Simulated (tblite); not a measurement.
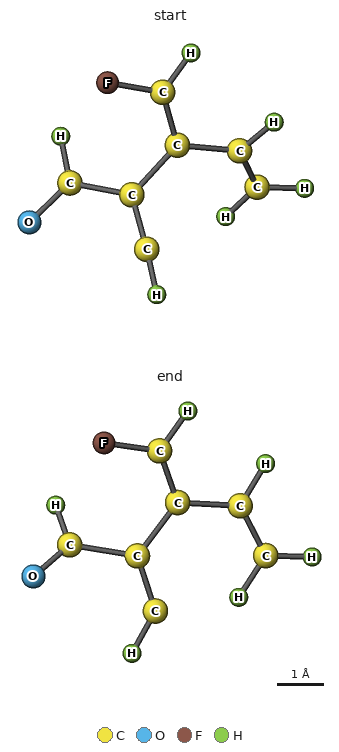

The structure of C₇H₆FO (multiplicity 2) before (top) and after (bottom) a relaxation, at one scale.

Style: ball-and-stick. Shown at a tilt.

These are results of GFN2-xTB geometry optimisation, gas phase in tblite, not measurements. 

What changed between the two?

The largest move after the best rigid fit is that of an H atom, 1.45 Å. By element the largest moves are H 1.45 Å, O 1.08 Å, C 0.90 Å, F 0.14 Å. Some distances before and after: C–O 1.242 → 1.194 Å, C–C 1.475 → 1.508 Å, C–H 1.091 → 1.075 Å, C–C 1.340 → 1.324 Å. Bond angles that change, for instance: C–C–H 177.3° → 133.4°, C–C–C 119.7° → 125.2°, C–C–H 116.2° → 111.6°. Groups turn about C–C by about 45°, C–C by about 35°, C–C by about 30°. The energy falls by 0.432 eV in 135 geometry steps.

Time and hardware: the GFN2-xTB geometry optimisation behind this (15 atoms in its input) took 0.84 s on one thread of Arm Neoverse V1, with a peak memory of 0.18 GiB. The host was shared with other jobs, which can slow a run.
